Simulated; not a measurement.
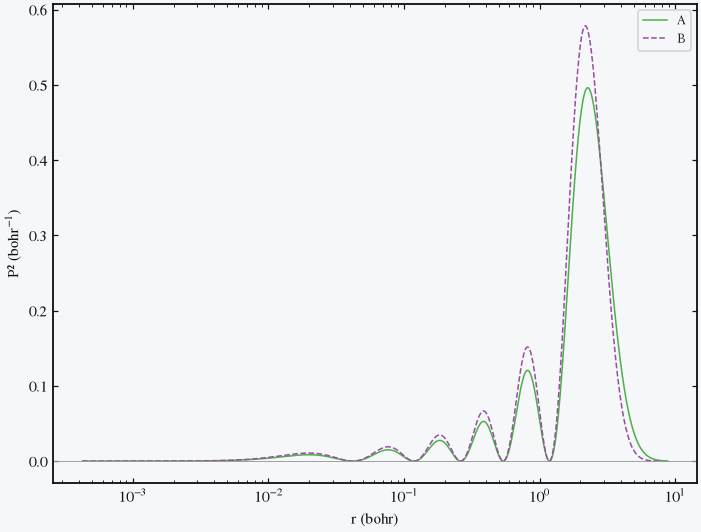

Two charge states of oganesson were computed: Og in [Rn] 5f14 6d10 7s2 7p6; Og²⁺ in [Rn] 5f14 6d10 7s2 7p4 (both spins equally filled). The calculation used the in-house radial solver at this level: scalar-relativistic Kohn-Sham, PBE, spin-polarised, spherical densities, point nucleus.

The plot shows P² of the 7p down orbital in both runs (large components where relativistic).

Which curve belongs to which run?

Answer. A is Og in [Rn] 5f14 6d10 7s2 7p6 (⟨r⟩ = 2.70 bohr, eigenvalue −7.09 eV); B is Og²⁺ in [Rn] 5f14 6d10 7s2 7p4 (both spins equally filled) (⟨r⟩ = 2.45 bohr, eigenvalue −23.0 eV). Fewer electrons screen less, so the orbital shrinks.

Timing: of two timed runs behind this, the shorter took 0.51 s of wall time and the longer 0.52 s, on one thread (processor not recorded).
